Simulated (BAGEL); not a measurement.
# SiH2SClO2 (SMILES O[Si](O)([S])Cl) at ROHF/def2-SVP (density fitting with qzvpp-jkfit)

What is the vertical doublet–quartet gap of SiH2SClO2 at ROHF/def2-SVP (density fitting with qzvpp-jkfit)? 

Program for the calculation: BAGEL 1.2.2.

2 further runs of the same task are left out: 2 set aside as unsound or not needed.

## Step 1: The system as given

SiH2SClO2 has 7 atoms, charge 0, and is taken as a doublet. As SMILES, `O[Si](O)([S])Cl`. The shape is that of a PBE0-D4/def2-TZVP optimisation. This is one conformer, not always the lowest.

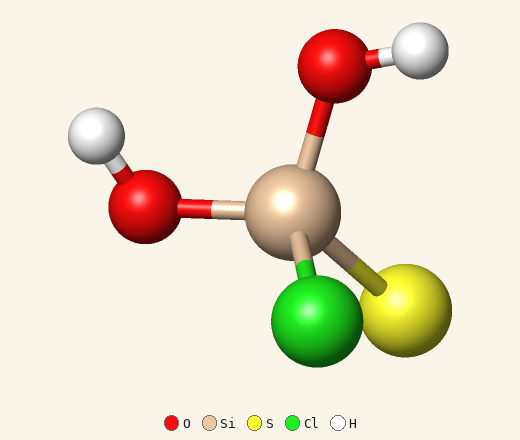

Viewed from a chosen angle; oxygen red, silicon light orange, sulfur yellow, chlorine green, hydrogen white.

## Step 2: A single-point energy at ROHF/def2-SVP (density fitting with qzvpp-jkfit)

Contents of input.json:

```json
{ "bagel" : [

{
  "title" : "molecule",
  "basis" : "svp",
  "df_basis" : "qzvpp-jkfit",
  "angstrom" : true,
  "geometry" : [
    { "atom" : "O", "xyz" : [      -0.721300,       0.390200,       1.089800 ] },
    { "atom" : "Si", "xyz" : [       0.021300,      -0.031700,      -0.297300 ] },
    { "atom" : "O", "xyz" : [       0.987900,      -1.278400,       0.072600 ] },
    { "atom" : "S", "xyz" : [      -1.252400,      -0.496200,      -1.902100 ] },
    { "atom" : "Cl", "xyz" : [       1.072800,       1.560300,      -1.054000 ] },
    { "atom" : "H", "xyz" : [      -1.337800,       1.124200,       1.063500 ] },
    { "atom" : "H", "xyz" : [       1.290700,      -1.336400,       0.981700 ] }
  ]
},

{ "title" : "rohf", "nopen" : 1 },

{ "title" : "print", "file" : "orbitals.molden", "orbitals" : true }

]}
```

The run is started by

```
$ BAGEL_NUM_THREADS=1 BAGEL input.json > input.out
```

The program printed:

```text
* using 1 threads per process

  ===============================================================
  ===============================================================

  *** Geometry ***

  { "atom" : "O", "xyz" : [     -1.363059,      0.737371,      2.059424 ] },
  { "atom" : "Si", "xyz" : [      0.040251,     -0.059904,     -0.561816 ] },
  { "atom" : "O", "xyz" : [      1.866860,     -2.415826,      0.137194 ] },
  { "atom" : "S", "xyz" : [     -2.366693,     -0.937682,     -3.594448 ] },
  { "atom" : "Cl", "xyz" : [      2.027298,      2.948540,     -1.991771 ] },
  { "atom" : "H", "xyz" : [     -2.528076,      2.124430,      2.009724 ] },
  { "atom" : "H", "xyz" : [      2.439070,     -2.525430,      1.855144 ] },

  Number of auxiliary basis functions:      574

  Since a DF basis is specified, we compute 2- and 3-index integrals:
    o Being stored without compression. Storage requirement is 0.039 GB

  Number of basis functions:       92
  Number of electrons      :       65

    * METHOD: MOLECULE                             0.34

  *** Open-shell HF ***

  === Nuclear Repulsion ===
   367.5482869487

      * DIIS with orbital gradients will be used.

  === ROHF iteration (svp) ===
      0      -1296.27393178          0.03963354           0.28
      1      -1296.43685722          0.02555745           0.27
      2      -1296.49398455          0.01591203           0.27
      3      -1296.52952290          0.00073150           0.27
      4      -1296.52982916          0.00028585           0.27
      5      -1296.52989789          0.00015156           0.27
      6      -1296.52994364          0.00009276           0.27
      7      -1296.52996990          0.00004479           0.27
      8      -1296.52997569          0.00002472           0.27
      9      -1296.52997687          0.00001162           0.28
     10      -1296.52997706          0.00000693           0.28
     11      -1296.52997715          0.00000559           0.28
     12      -1296.52997724          0.00000519           0.28
     13      -1296.52997734          0.00000500           0.28
     14      -1296.52997752          0.00000470           0.27
     15      -1296.52997793          0.00000396           0.27
     16      -1296.52997850          0.00000218           0.26
     17      -1296.52997875          0.00000142           0.26
     18      -1296.52997879          0.00000094           0.27
     19      -1296.52997880          0.00000046           0.28
     20      -1296.52997881          0.00000026           0.27
     21      -1296.52997881          0.00000017           0.27
     22      -1296.52997881          0.00000012           0.27
     23      -1296.52997881          0.00000009           0.27
     24      -1296.52997881          0.00000004           0.27
     25      -1296.52997881          0.00000002           0.27
     26      -1296.52997881          0.00000001           0.27
     27      -1296.52997881          0.00000000           0.27
    * SCF iteration converged.

    * S^2 (ROHF) is 0.7500

    * Permanent dipole moment:
           (    0.335894,    -0.244387,    -0.804903) a.u.

    * METHOD: ROHF                                 7.88

    * METHOD: PRINT                                0.02

  ===============================================================
```

Wall time 8.4 s (1 thread of Arm Neoverse V1, shared host); peak memory 0.16 GiB.

## Step 3: The quartet

Contents of calc.json:

```json
{ "bagel" : [

{
  "title" : "molecule",
  "basis" : "svp",
  "df_basis" : "qzvpp-jkfit",
  "angstrom" : true,
  "geometry" : [
    { "atom" : "O", "xyz" : [   -0.721300,    0.390200,    1.089800 ] },
    { "atom" : "Si", "xyz" : [    0.021300,   -0.031700,   -0.297300 ] },
    { "atom" : "O", "xyz" : [    0.987900,   -1.278400,    0.072600 ] },
    { "atom" : "S", "xyz" : [   -1.252400,   -0.496200,   -1.902100 ] },
    { "atom" : "Cl", "xyz" : [    1.072800,    1.560300,   -1.054000 ] },
    { "atom" : "H", "xyz" : [   -1.337800,    1.124200,    1.063500 ] },
    { "atom" : "H", "xyz" : [    1.290700,   -1.336400,    0.981700 ] }
  ]
},
{
  "title" : "rohf",
  "nopen" : 3
},
{
  "title" : "print",
  "file" : "orbitals.molden",
  "orbitals" : true
}

]}
```

The run is started by

```
$ BAGEL_NUM_THREADS=1 BAGEL calc.json > calc.out
```

The program printed:

```text
* using 1 threads per process

  ===============================================================
  ===============================================================

  *** Geometry ***

  { "atom" : "O", "xyz" : [     -1.363059,      0.737371,      2.059424 ] },
  { "atom" : "Si", "xyz" : [      0.040251,     -0.059904,     -0.561816 ] },
  { "atom" : "O", "xyz" : [      1.866860,     -2.415826,      0.137194 ] },
  { "atom" : "S", "xyz" : [     -2.366693,     -0.937682,     -3.594448 ] },
  { "atom" : "Cl", "xyz" : [      2.027298,      2.948540,     -1.991771 ] },
  { "atom" : "H", "xyz" : [     -2.528076,      2.124430,      2.009724 ] },
  { "atom" : "H", "xyz" : [      2.439070,     -2.525430,      1.855144 ] },

  Number of auxiliary basis functions:      574

  Since a DF basis is specified, we compute 2- and 3-index integrals:
    o Being stored without compression. Storage requirement is 0.039 GB

  Number of basis functions:       92
  Number of electrons      :       65

    * METHOD: MOLECULE                             0.33

  *** Open-shell HF ***

  === Nuclear Repulsion ===
   367.5482869487

      * DIIS with orbital gradients will be used.

  === ROHF iteration (svp) ===
      0      -1295.85927410          0.04320564           0.26
      1      -1296.02674888          0.03629021           0.26
      2      -1296.14116072          0.02488239           0.26
      3      -1296.24312254          0.00161982           0.26
      4      -1296.25087636          0.00139015           0.26
      5      -1296.25379023          0.00104810           0.26
      6      -1296.25813441          0.00050557           0.26
      7      -1296.25932479          0.00029084           0.26
      8      -1296.25982271          0.00014661           0.26
      9      -1296.26000609          0.00009113           0.26
     10      -1296.26005514          0.00006323           0.26
     11      -1296.26009656          0.00004014           0.26
     12      -1296.26011487          0.00002561           0.27
     13      -1296.26011910          0.00001532           0.27
     14      -1296.26011988          0.00001022           0.27
     15      -1296.26011943          0.00000635           0.26
     16      -1296.26011778          0.00000417           0.27
     17      -1296.26011778          0.00000282           0.26
     18      -1296.26011754          0.00000183           0.27
     19      -1296.26011765          0.00000138           0.27
     20      -1296.26011770          0.00000110           0.27
     21      -1296.26011777          0.00000092           0.27
     22      -1296.26011798          0.00000069           0.27
     23      -1296.26011788          0.00000047           0.27
     24      -1296.26011782          0.00000035           0.27
     25      -1296.26011778          0.00000027           0.27
     26      -1296.26011772          0.00000021           0.26
     27      -1296.26011769          0.00000016           0.26
     28      -1296.26011769          0.00000010           0.27
     29      -1296.26011769          0.00000009           0.26
     30      -1296.26011768          0.00000006           0.26
     31      -1296.26011768          0.00000004           0.27
     32      -1296.26011767          0.00000003           0.27
     33      -1296.26011768          0.00000002           0.26
     34      -1296.26011767          0.00000001           0.26
     35      -1296.26011766          0.00000001           0.26
    * SCF iteration converged.

    * S^2 (ROHF) is 3.7500

    * Permanent dipole moment:
           (    1.092266,     0.313373,     0.211749) a.u.

    * METHOD: ROHF                                 9.77

    * METHOD: PRINT                                0.02

  ===============================================================
```

Wall time 11 s (1 thread of Arm Neoverse V1, shared host); peak memory 0.16 GiB.

## Step 4: What came out

At ROHF/def2-SVP (density fitting with qzvpp-jkfit):

| quantity | value |
| --- | --- |
| doublet: total energy | -1296.52998 Eh |
| doublet: dipole moment | 2.30 D |
| doublet: ⟨S²⟩ | 0.750 |
| quartet: total energy | -1296.26012 Eh |
| quartet: dipole moment | 2.94 D |
| quartet: ⟨S²⟩ | 3.750 |
| vertical energy of the quartet above the doublet | 7.343 eV |

**Reading.** At this shape the quartet lies 7.34 eV (169 kcal/mol) above the doublet.
